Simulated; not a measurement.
C$_{2}$H$_{10}$OSi$_{2}$ (SMILES C[SiH2]O[SiH2]C)

Input file:

```
crystal:
  periodic: [false, false, false]
  atoms:
    - {symbol: C, position_ang: [0.665311, 1.621027, 0.783660]}
    - {symbol: C, position_ang: [-2.734683, -2.187965, -0.381563]}
    - {symbol: O, position_ang: [-1.980403, 0.564320, 0.189895]}
    - {symbol: Si, position_ang: [-0.975599, 0.996056, 1.441045]}
    - {symbol: Si, position_ang: [-2.304438, -0.490761, -1.052388]}
    - {symbol: H, position_ang: [1.184700, 0.838487, 0.207363]}
    - {symbol: H, position_ang: [1.324496, 1.928464, 1.612416]}
    - {symbol: H, position_ang: [0.516903, 2.490275, 0.123146]}
    - {symbol: H, position_ang: [-0.748898, -0.185382, 2.329601]}
    - {symbol: H, position_ang: [-1.660637, 2.060554, 2.226412]}
    - {symbol: H, position_ang: [-3.445332, 0.064559, -1.832876]}
    - {symbol: H, position_ang: [-1.111395, -0.587669, -1.948941]}
    - {symbol: H, position_ang: [-3.610797, -2.135248, 0.284440]}
    - {symbol: H, position_ang: [-1.894433, -2.611608, 0.191817]}
    - {symbol: H, position_ang: [-2.970675, -2.882925, -1.204493]}
basis:
  gaussian: {orbitals: def2-SVPD}
hamiltonian: {xc: pbe0}
output: {forces: true, orbitals: {seedname: orbitals}}
```

Run with:

```sh
dft run input.yaml --threads 2 --pin off --max-ram 4350MiB --events-out events.jsonl --progress --plain --runs-dir runs
```

Geometry: B3LYP-D3(BJ)/def2-SVP.

The calculation used an electronic-structure code, isolated molecule in a Gaussian basis; Kohn-Sham density functional theory, functional PBE0.

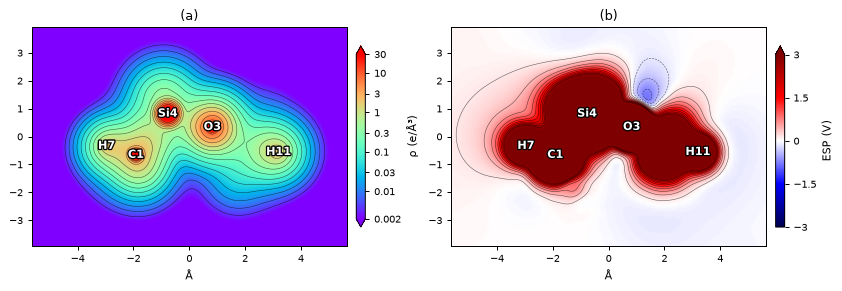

Figure 1. (a) electron density; (b) molecular electrostatic potential on the plane of atoms C1, Si4 and O3.

### What do the fields say about this system?

The section cuts through C, O, Si and H sites. Si–O (1.66 Å): ρ at the midpoint is about 1 e/Å³. C–Si (1.87 Å): ρ is about 0.97 e/Å³ halfway. C–H (1.10 Å): ρ is about 1.8 e/Å³ halfway. In this plane, outside the dense part of the molecule, the potential is most negative (−0.8 V) near O3.

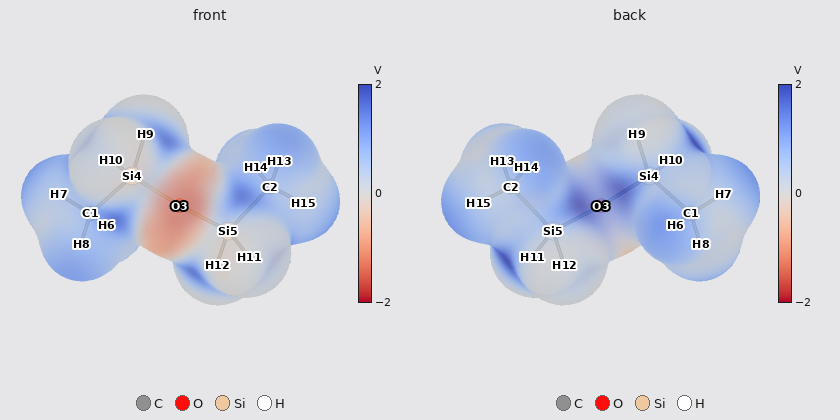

Figure 2. The electrostatic potential painted on the density surface at 0.004 e/bohr³, seen from the front and from behind; the colour scale runs from red (negative) to blue (positive).

### Describe the electrostatic potential map.

The most negative region (about −1.1 V) lies over O3, the most positive (about +1.9 V) over Si4 and Si5. O3 is a likely acceptor of a hydrogen bond.

### What dipole moment does the calculation give?

Its dipole moment is 0.92 D.

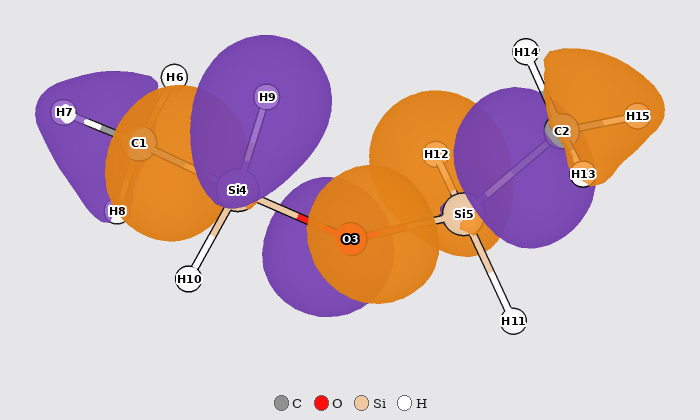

Figure 3. The HOMO at ±0.1 Å⁻³ᐟ² (orange and purple are the two phases), seen from one side.

### What is the character of this orbital?

By Hirshfeld shares it lies mainly on O3 (about 30 %), C1 (about 15 %), C2 (about 15 %), Si4 (about 10 %), Si5 (about 10 %), H9 (about 5 %) and H12 (about 5 %). Its energy is −8.25 eV.

The run behind this (15 atoms in its input) took 8.1 s of wall time on 2 threads of Intel Xeon at 2.7 GHz. The host was shared, so the time is rough. The program was a development build.
